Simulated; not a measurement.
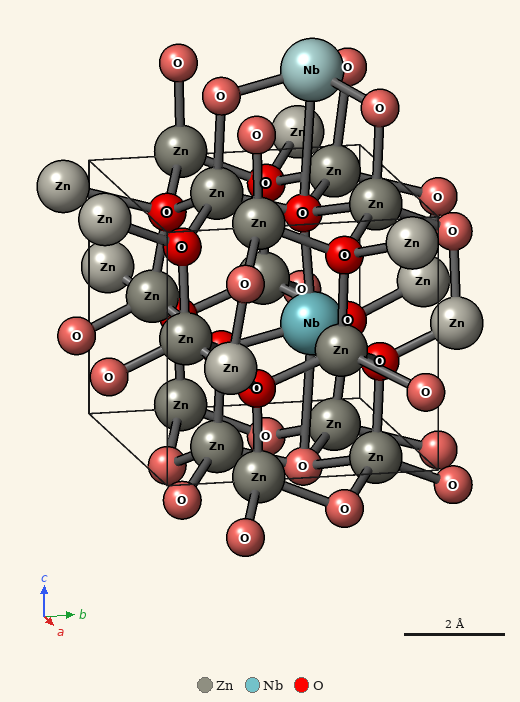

Figure 1. The structure (ball-and-stick view of the cell of the calculation, seen slightly off an axis; neighbours outside the cell are drawn fainter).

## Run report: Zn$_{7}$NbO$_{8}$ (charge +1), single-point calculation

System: Zn$_{7}$NbO$_{8}$ (defect cell, 16 atoms in the cell, total charge +1).
Method: DFT, PBEsol, dispersion d4, plane waves, PAW, no spin polarisation.

Figures and captions count atoms from 1; the log counts them from 0 in places.

The input
```yaml
crystal:
  lattice:
    - [6.459848, 0.000000, 0.000000]
    - [0.000000, 5.594393, 0.000000]
    - [0.000000, 0.000000, 5.214519]
  atoms:
    - { symbol: Zn, position: [0.241624, 0.164570, 0.522289] }
    - { symbol: Zn, position: [0.988209, 0.646329, 0.492234] }
    - { symbol: Zn, position: [0.759250, 0.138228, 0.503466] }
    - { symbol: Zn, position: [0.008648, 0.335542, 0.017589] }
    - { symbol: Zn, position: [0.480574, 0.333377, 0.986809] }
    - { symbol: Zn, position: [0.261539, 0.829454, 0.981736] }
    - { symbol: Zn, position: [0.764166, 0.838138, 0.994026] }
    - { symbol: Nb, position: [0.499093, 0.680033, 0.457180] }
    - { symbol: O, position: [0.015485, 0.325664, 0.368422] }
    - { symbol: O, position: [0.509841, 0.341507, 0.377158] }
    - { symbol: O, position: [0.270782, 0.876289, 0.391899] }
    - { symbol: O, position: [0.754574, 0.856463, 0.368460] }
    - { symbol: O, position: [0.251978, 0.216053, 0.853935] }
    - { symbol: O, position: [0.017302, 0.649368, 0.875078] }
    - { symbol: O, position: [0.706942, 0.140169, 0.850737] }
    - { symbol: O, position: [0.489803, 0.649448, 0.891591] }
kpoints:
  mp_grid: { grid: [2, 2, 2], shift: [0.5, 0.5, 0.5] }
hamiltonian:
  xc: pbesol
  dispersion: d4
total_charge: 1
scf:
  occupations: { method: fermi_dirac, width: 0.01 }
  max_iter: 70
  convergence: { dr2_threshold: 1e-09 }
output:
  forces: true
  eigenvalues: true
  stress: true
```

Run on 7 threads of Arm Neoverse-V2, 14 GiB of memory available, shared host.

Command:
```bash
dft run in.yaml --threads 7 --pin off --max-ram 13300MiB --runs-dir r --events-out ev --progress --plain
```

The program's output
```
Pseudopotentials: kind: paw
Functional definition: PBEsol
  exchange = pbesol_x
  correlation = pbesol_c
Crystal: 16 atoms, lattice volume = 188.447 Å³
Basis set: ecut = 420 eV, 3707 PW (Γ), exchange–correlation on 90×80×72 points (8 copies of the dense FFT grid, shifted against one another)
Bands: 88, of which v1, the nominal top of the filled ones, is band 72 counted from 1 (71 counted from 0)
Symmetry: 1 space group operations
Space group: P1 (ITA 1), of the structure as read, at distance tolerance 5.7e-5 Å
k-points: 4 of 8 (time reversal used)
Non-local potential: Zn, projectors of the file, l = 0: 2, l = 1: 2, l = 2: 3, l = 3: 1
Non-local potential: Nb, projectors of the file, l = 0: 3, l = 1: 2, l = 2: 2, l = 3: 1
Non-local potential: O, projectors of the file, l = 0: 2, l = 1: 2, l = 2: 1
PAW form: soft (Blöchl's): semilocal exchange-correlation on the pseudo side does not see the compensation charge
PAW frozen core: Zn, regenerated for the run's functional, and the local potential with it (the file was generated under x = pbe(κ = 0.804, μ = 0.2195149727645171), c = pbe(β = 0.06672455060314922))
PAW frozen core: Nb, regenerated for the run's functional, and the local potential with it (the file was generated under x = pbe(κ = 0.804, μ = 0.2195149727645171), c = pbe(β = 0.06672455060314922))
PAW frozen core: O, regenerated for the run's functional, and the local potential with it (the file was generated under x = pbe(κ = 0.804, μ = 0.2195149727645171), c = pbe(β = 0.06672455060314922))
PAW one-centre angular grid: Zn, 590 points (default); XC on 64 Gauss nodes
PAW one-centre angular grid: Nb, 590 points (default); XC on 64 Gauss nodes
PAW one-centre angular grid: O, 110 points (default); XC on 64 Gauss nodes
Initial density: superposition of atomic densities (neutral atoms scaled as one to the charged cell's electrons: chi_scale 0, normalization atom), corrected by the library's trained network
Initial wavefunctions: pseudopotential atomic-orbital guess
Functional: x = pbesol(κ = 0.804, μ = 0.12345679012345678), c = pbesol(β = 0.046)
SCF iter   1: F=—  HF=-31960.720781 eV  |F-HF|=—  |Δ(HF+E_count)|=         —  Δρ=4.41e-2  dr2=6.76e0  ethr=1.77e-3  ⟨swp⟩=6.0  Hψ=1343  notcnv=0
preconditioner: auto → Resta (q_TF=auto, 2.609 Å⁻¹)  ε∞=7.8  [insulator: Δε(μ)=0.511 eV  Ē_g=12.078 eV  σ=0.010 eV  W_gap=1.00  n_scr=60 (ndim 8)  ℏωp=31.5 eV  f_vac=0.008  D(μ)=0.00/eV (n_scr^D=0)  ε∞_Penn≈7.8]
SCF iter   2: F=—  HF=-31959.772033 eV  |F-HF|=—  |Δ(HF+E_count)|=   9.49e-1  Δρ=1.78e-2  dr2=5.38e-1  ethr=1.77e-3  ⟨swp⟩=2.0  Hψ=583  notcnv=0  defer=34
SCF iter   3: F=—  HF=-31959.706354 eV  |F-HF|=—  |Δ(HF+E_count)|=   6.57e-2  Δρ=1.48e-2  dr2=1.05e0  ethr=3.73e-4  ⟨swp⟩=2.8  Hψ=585  notcnv=0  defer=34
SCF iter   4: F=—  HF=-31959.696426 eV  |F-HF|=—  |Δ(HF+E_count)|=   9.93e-3  Δρ=2.27e-2  dr2=1.51e0  ethr=3.73e-4  ⟨swp⟩=2.0  Hψ=352  notcnv=0  defer=34
SCF iter   5: F=—  HF=-31959.660112 eV  |F-HF|=—  |Δ(HF+E_count)|=   3.63e-2  Δρ=1.34e-2  dr2=6.00e-1  ethr=3.73e-4  ⟨swp⟩=1.0  Hψ=408  notcnv=0  defer=34
SCF iter   6: F=—  HF=-31959.645196 eV  |F-HF|=—  |Δ(HF+E_count)|=   1.49e-2  Δρ=3.97e-3  dr2=6.15e-2  ethr=3.73e-4  ⟨swp⟩=2.0  Hψ=335  notcnv=0  defer=34
SCF iter   7: F=—  HF=-31959.645790 eV  |F-HF|=—  |Δ(HF+E_count)|=   5.94e-4  Δρ=4.79e-3  dr2=9.31e-2  ethr=4.27e-5  ⟨swp⟩=1.0  Hψ=318  notcnv=0  defer=14
automatic band count: iteration 7 solves 83 bands in place of 88: the levels show a gap, and the empty bands left out lie too high to hold charge; the band table lists the bands solved (type scf.n_extra_bands for more)
SCF iter   8: F=—  HF=-31959.643862 eV  |F-HF|=—  |Δ(HF+E_count)|=   1.93e-3  Δρ=2.72e-3  dr2=2.80e-2  ethr=4.27e-5  ⟨swp⟩=4.2  Hψ=696  notcnv=0  defer=34
automatic band count: iteration 8 solves 88 bands in place of 83: the mixer's model of the atoms' shells is made anew from all levels, so the SCF keeps every band
SCF iter   9: F=—  HF=-31959.643019 eV  |F-HF|=—  |Δ(HF+E_count)|=   8.43e-4  Δρ=6.94e-4  dr2=1.88e-3  ethr=1.95e-5  ⟨swp⟩=1.0  Hψ=408  notcnv=0  defer=34
SCF iter  10: F=—  HF=-31959.642967 eV  |F-HF|=—  |Δ(HF+E_count)|=   5.24e-5  Δρ=7.81e-5  dr2=1.34e-5  ethr=1.31e-6  ⟨swp⟩=1.0  Hψ=318  notcnv=0  defer=34
SCF iter  11: F=—  HF=-31959.643144 eV  |F-HF|=—  |Δ(HF+E_count)|=   1.78e-4  Δρ=6.87e-5  dr2=1.41e-5  ethr=9.31e-9  ⟨swp⟩=2.0  Hψ=559  notcnv=0  defer=34
SCF iter  12: F=—  HF=-31959.643138 eV  |F-HF|=—  |Δ(HF+E_count)|=   6.46e-6  Δρ=3.14e-5  dr2=3.50e-6  ethr=9.31e-9  ⟨swp⟩=1.0  Hψ=318  notcnv=0  defer=34
SCF iter  13: F=—  HF=-31959.643137 eV  |F-HF|=—  |Δ(HF+E_count)|=   1.11e-6  Δρ=9.01e-6  dr2=1.39e-7  ethr=2.43e-9  ⟨swp⟩=1.0  Hψ=318  notcnv=0  defer=34
SCF iter  14: F=—  HF=-31959.643137 eV  |F-HF|=—  |Δ(HF+E_count)|=   2.51e-8  Δρ=2.10e-6  dr2=9.62e-9  ethr=9.64e-11  ⟨swp⟩=2.0  Hψ=557  notcnv=0  defer=34
SCF iter  15: F=—  HF=-31959.643137 eV  |F-HF|=—  |Δ(HF+E_count)|=  8.29e-10  Δρ=1.49e-6  dr2=5.02e-9  ethr=6.68e-12  ⟨swp⟩=2.0  Hψ=555  notcnv=0  defer=34
SCF iter  16: F=-31959.643137 eV  HF=-31959.643137 eV  |F-HF|=1.86e-10  |Δ(HF+E_count)|=  5.68e-10  Δρ=5.02e-7  dr2=5.16e-10  ethr=1.00e-12  ⟨swp⟩=8.0  Hψ=1809  notcnv=0
SCF 1 converged in 16 iterations: F = -31959.643137 eV  dr2 = 5.16e-10
  greatest PAW one-centre occupation: 0.998 electrons in one spin orbital (limit 2), on the Nb atom at site 7 (counted from 0), in its partial waves of l = 0
```

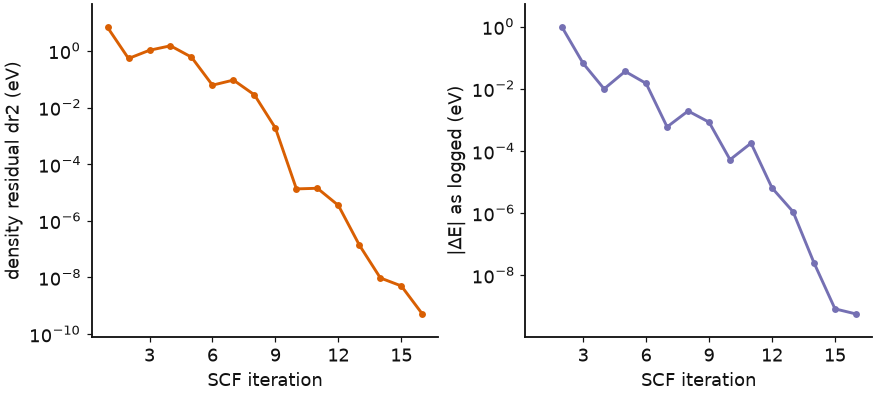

Figure 2. Convergence of the self-consistent field: density residual dr2 and size of the energy change against the SCF iteration. The residual falls almost steadily, with no more than small rises.

```
SCF converged after 16 iterations
Free energy (F): -31959.643137 eV
Harris-Foulkes:  -31959.643137 eV  (|F-HF|=1.86e-10)
Internal energy: -31959.636078 eV  (E = F + TS)
E sigma→0 (E₀):  -31959.639607 eV
Entropy (-TS):   -0.007059 eV (-0.441 meV/atom)
Fermi energy:    10.762599 eV
--- Per-component energies (eV) ---
  E_band       = 135.357542
  E_kinetic    = 2704.981827
  E_local      = -15177.984437  (includes V_loc(G=0)·N_el)
  E_nonlocal   = 4841.565701
  E_hartree    = 6136.850844
  E_xc         = -1695.099177
  E_vxc        = -1312.933528  (∫ρ·V_xc dr)
  E_paw        = -16789.229942  (= ΣΔE_a)
  E_vpaw       = -3193.990523  (= ΣTr[D̂ρ^β])
  E_aug_tail   = 0.016741  (compensation charges beyond the density's cutoff)
  E_ewald      = -11984.591604
  E_disp       = -2.198527  (pairwise vdW)
  E_core_change = 6.052497  (= ΣΔE_core)
  E_smearing   = -0.007059  (= −TS)
  E_closure    = -0.000000  (closes the sum)
  E_deformation_potential = 15.449599  (in the stress; not in F)
  Σ components = -31959.643137   (vs F -31959.643137, Δ=0.00e0)
--- Forces (eV/Å), atoms counted from 1 ---
  atom   1  Zn     0.03551514     2.10727868    -1.16963272
  atom   2  Zn     0.40963768     0.02339567     0.78417794
  atom   3  Zn     0.50275399     4.21613911     0.72163699
  atom   4  Zn    -0.88794539    -0.48846289    -1.29931814
  atom   5  Zn     2.44100784    -0.83480759     1.27595010
  atom   6  Zn    -1.40164540     1.27401801     0.06214709
  atom   7  Zn     0.43074086    -0.53398844    -1.09537597
  atom   8  Nb     0.58891157    -2.03353518     1.66897505
  atom   9  O     -1.10203129     0.04764363     0.97940219
  atom  10  O      0.28018960     1.09191085     0.15620620
  atom  11  O     -0.37449119    -2.39453725    -1.36365185
  atom  12  O     -0.20176514    -3.80187980    -1.46577464
  atom  13  O     -2.03257446    -2.30836744     1.91336865
  atom  14  O     -0.89273443     1.37610968    -0.49536420
  atom  15  O      0.84232576     0.70546685     1.41073612
  atom  16  O      1.36210470     1.55361782    -2.08346903
  max |Σ_I F_I| component: 1.38e-5 eV/Å
--- Stress (GPa, compression-positive) ---
        7.391568      -2.507578       0.266517
       -2.507578      15.074148       3.707273
        0.266518       3.707273      11.028602
  P = ⅓ Tr σ = 11.1648 GPa (111.648 kbar)
--- Band table (eV) ---
  k-point 0: bands = ["-46.3427", "-22.9649", "-22.6126", "-22.3224", "-10.7043", "-10.1840", "-9.6642", "-9.4052", "-9.2135", "-9.1326", "-8.7643", "-8.4424", "1.2366", "1.5719", "1.6917", "1.8870", "1.9458", "2.0526", "2.2113", "2.2868", "2.3602", "2.3855", "2.4756", "2.5389", "2.5999", "2.6935", "2.7719", "2.7937", "2.8686", "2.9102", "3.0118", "3.1733", "3.2171", "3.2909", "3.3664", "3.4289", "3.5368", "3.5685", "3.6809", "3.7062", "3.7778", "3.8145", "3.8680", "3.9616", "4.0555", "4.1219", "4.1741", "4.2316", "4.3853", "4.4403", "4.6042", "4.7583", "4.8163", "4.9339", "5.1740", "5.2749", "5.4361", "5.6749", "5.7484", "6.0421", "6.3420", "6.3976", "6.4738", "6.6653", "6.8995", "7.1204", "7.2803", "7.4808", "7.5531", "7.8355", "8.1338", "10.6659", "10.8920", "10.9605", "11.7204", "12.1082", "12.4926", "13.0597", "13.3308", "13.9844", "14.5931", "14.9064", "15.3119", "15.7192", "16.0604", "16.5136", "16.8795", "17.4084"]
  k-point 1: bands = ["-46.3427", "-22.9648", "-22.6126", "-22.3223", "-10.7038", "-10.1906", "-9.6450", "-9.4098", "-9.2317", "-9.1249", "-8.7661", "-8.4381", "1.2323", "1.5696", "1.6903", "1.8622", "1.9974", "2.0783", "2.1721", "2.2510", "2.3121", "2.3713", "2.5168", "2.5781", "2.6308", "2.6951", "2.7746", "2.8079", "2.8774", "2.9413", "3.0324", "3.1040", "3.2056", "3.2899", "3.3459", "3.4406", "3.5116", "3.5824", "3.6189", "3.7069", "3.7957", "3.8513", "3.8902", "3.9526", "3.9907", "4.0850", "4.1647", "4.2122", "4.3397", "4.5219", "4.6030", "4.7674", "4.8329", "4.9913", "5.0719", "5.4131", "5.5483", "5.6152", "5.8397", "6.0428", "6.1617", "6.3964", "6.6431", "6.7166", "6.9153", "7.0690", "7.1771", "7.3283", "7.5028", "7.9370", "8.1302", "10.7352", "10.8229", "11.0610", "11.6936", "12.1583", "12.4284", "12.8519", "13.4751", "13.8070", "14.7829", "14.8531", "15.2571", "15.6914", "16.2155", "16.6728", "16.8868", "17.3237"]
  k-point 2: bands = ["-46.3427", "-22.9649", "-22.6126", "-22.3223", "-10.7042", "-10.1872", "-9.6473", "-9.4236", "-9.2077", "-9.1355", "-8.7696", "-8.4346", "1.2310", "1.5325", "1.7525", "1.8837", "1.9757", "2.0696", "2.1567", "2.2466", "2.2950", "2.3846", "2.4876", "2.5749", "2.6694", "2.7266", "2.7540", "2.8431", "2.8854", "2.9602", "3.0073", "3.1015", "3.1553", "3.2871", "3.3487", "3.4287", "3.5193", "3.5919", "3.6608", "3.7276", "3.7945", "3.8079", "3.8949", "3.9557", "3.9902", "4.0768", "4.1694", "4.2324", "4.3646", "4.4577", "4.5088", "4.6602", "4.8594", "5.0703", "5.1486", "5.4367", "5.4956", "5.6988", "5.7613", "6.0334", "6.1767", "6.4777", "6.5864", "6.8404", "6.9123", "7.0076", "7.1283", "7.3517", "7.6047", "7.8644", "8.0777", "10.7499", "10.8137", "11.0174", "11.6700", "12.1868", "12.5576", "12.9681", "13.2030", "13.7553", "14.6068", "14.9523", "15.4937", "15.7809", "16.1908", "16.7097", "16.9838", "17.4116"]
  k-point 3: bands = ["-46.3427", "-22.9649", "-22.6126", "-22.3223", "-10.7034", "-10.1822", "-9.6683", "-9.4092", "-9.2159", "-9.1231", "-8.7702", "-8.4381", "1.2438", "1.5149", "1.7514", "1.8490", "1.9650", "2.1092", "2.1507", "2.2763", "2.3350", "2.4334", "2.4894", "2.5566", "2.5927", "2.6890", "2.7210", "2.8306", "2.9022", "2.9424", "2.9760", "3.1260", "3.2107", "3.3001", "3.3979", "3.4468", "3.5413", "3.5933", "3.6739", "3.6955", "3.7848", "3.8267", "3.8656", "3.9713", "4.0217", "4.0987", "4.1688", "4.2406", "4.3609", "4.4509", "4.5262", "4.6684", "4.8348", "5.0303", "5.1312", "5.4209", "5.4806", "5.5597", "5.7789", "5.9916", "6.2311", "6.4612", "6.5227", "6.6932", "7.0103", "7.0730", "7.3127", "7.3811", "7.5291", "7.8964", "8.0846", "10.7003", "10.7723", "11.0469", "11.6862", "12.2436", "12.4785", "13.0728", "13.2942", "13.9895", "14.5695", "14.8124", "15.2040", "15.9180", "16.0485", "16.5728", "16.8978", "17.2922"]
```

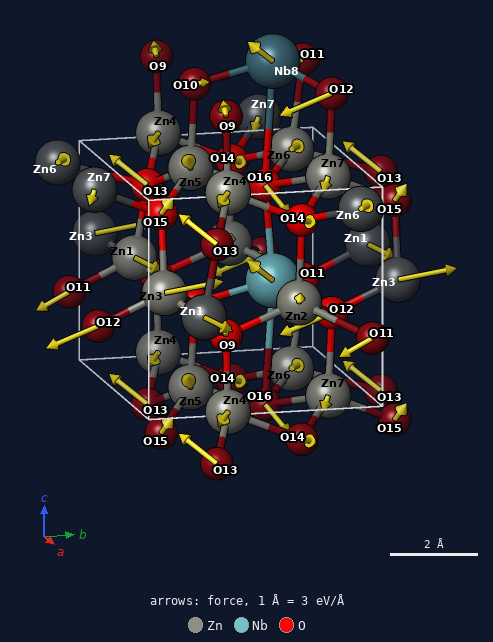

Figure 3. Forces on the atoms as yellow arrows (ball-and-stick view of the cell of the calculation, seen slightly off an axis; neighbours outside the cell are drawn fainter; atoms are numbered from 1 in the order of the input). The largest act on Zn3 (4.31 eV/Å); O12 (4.08 eV/Å); O13 (3.62 eV/Å); O16 (2.93 eV/Å), among others. 

Results in brief

```csv
quantity,value
outcome,converged
electrons treated,144
free energy,−31959.6431 eV
Fermi energy,10.763 eV
pressure,11.16 GPa
largest force (length of the vector),4.307 eV/Å
wall time,2.2 s (CPU time 13 s)
peak memory,0.78 GiB
```

Notes

Settings noted for this run: sNb_Zn+q1+t100. The k-point mesh may be coarse for a cell of this size, so the results may not be converged.
